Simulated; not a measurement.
```tsv
atom	x (Å)	y (Å)	z (Å)
B	-0.2091	0.1349	-0.3087
C	0.9358	0.8384	0.5152
O	-0.8211	0.7694	-1.3487
H	-0.4764	1.6529	-1.5020
C	-0.6997	-1.3183	0.0249
H	1.8473	0.2317	0.5014
H	0.6505	0.9167	1.5699
H	1.1974	1.8419	0.1663
H	-1.0520	-1.3796	1.0603
H	0.1291	-2.0311	-0.0460
H	-1.5019	-1.6570	-0.6327
```

The reactant side of a reaction path; geometry: PBE0-D4/def2-TZVP.

Theory: RKS PBE0-D4/def2-TZVPP.

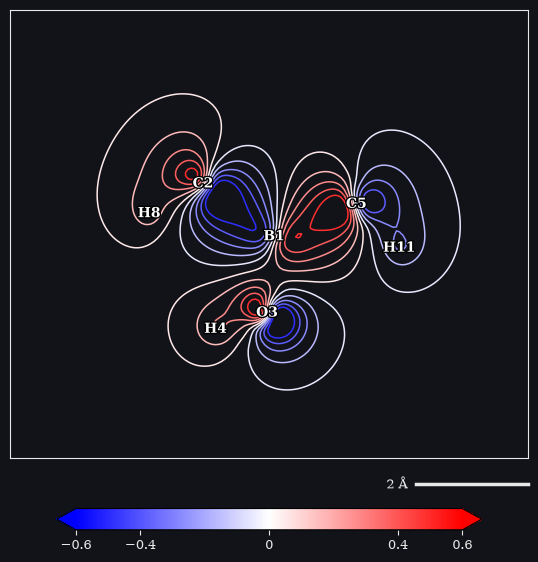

C2H7BO. The HOMO on the plane of atoms B1, O3 and H4 (values in Å⁻³ᐟ²; the overall sign is arbitrary).

Q: Where does this orbital lie, and at what energy?

A: By Hirshfeld shares it lies mainly on C2 (about 25 %), C5 (about 20 %), B1 (about 20 %) and O3 (about 15 %). Its energy is −8.42 eV.

Run time: the PBE0-D4/def2-TZVPP run behind this (11 atoms in its input) took 5.5 s of wall time on 4 threads of Intel Xeon at 2.5 GHz. The host was shared, so the time is rough. The program was a development build.
